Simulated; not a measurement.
# The potential across Sc/Nb(110)

A slab of Sc/Nb(110) between vacuum on both sides (PBE, 6 × 6 k-points in the plane). The curve is the electrostatic potential energy of an electron, averaged over planes parallel to the surface; zero is the Fermi level.

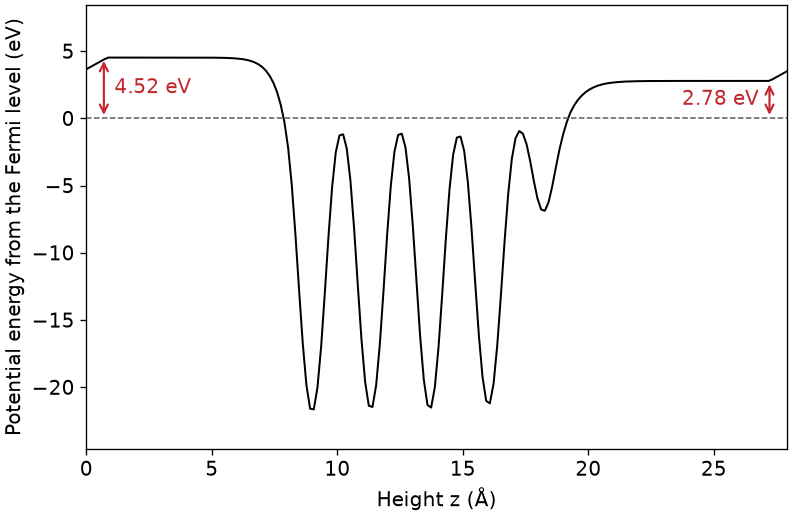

Away from the slab the potential is flat, and its height above the Fermi level is the work function: 2.78 eV on the upper face and 4.52 eV on the lower one. The difference of 1.74 eV is the step that the slab's dipole makes between its two sides. The kink at the cell's edge is the counter-step of the dipole correction. There is one Sc atom to 15.4 Å² of surface. Sc sits on the upper face alone, in hollows; whether it would rather sit elsewhere isn't told here. The lower face is bare. Near the atoms the curve depends on how their cores are smoothed; only its flat parts count here. With so few layers the work function can still change by about a tenth of an eV as the slab grows.

Unless a measurement is named, the values are calculated.

Measured cost: 9 min on 4 threads of Arm Neoverse V1, shared host (relaxation of atoms and DOS, PBE, ScNb8, 18 atoms, k-mesh 6×6×1, cutoff 420 eV).
